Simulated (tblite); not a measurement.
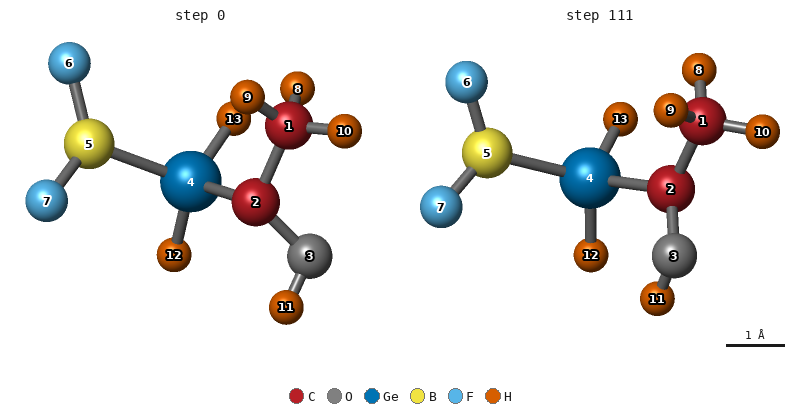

The structure of C2H6BF2GeO (multiplicity 2) before (left) and after (right) a relaxation, at one scale.

Style: ball-and-stick. Shown at a tilt.

Level of theory: tblite, GFN2-xTB geometry optimisation, gas phase. 

Describe what moved and what it gained.

Answer. After 111 geometry steps the energy has fallen by 32.9 kcal/mol. The largest move after the best rigid fit is that of O3, 0.98 Å. Largest moves by element: O 0.98 Å, H 0.52 Å, C 0.48 Å, F 0.45 Å, B 0.17 Å, Ge 0.14 Å. Some distances before and after: B5–F7 1.447 → 1.321 Å, B5–F6 1.435 → 1.320 Å, Ge4–H13 1.539 → 1.497 Å, C1–H10 1.121 → 1.091 Å. Among the angles between lasting bonds that change: C1–C2–Ge4 106.0° → 121.5°, O3–C2–Ge4 107.3° → 119.0°, F6–B5–F7 124.0° → 113.6°. Among other motions, groups turn about Ge4–B5 by about 20°.

Cost: the GFN2-xTB geometry optimisation behind this (13 atoms in its input) needed 0.5 s of wall time on one thread of Arm Neoverse V2, with a peak memory of 0.18 GiB. The host was shared, so the time is rough.
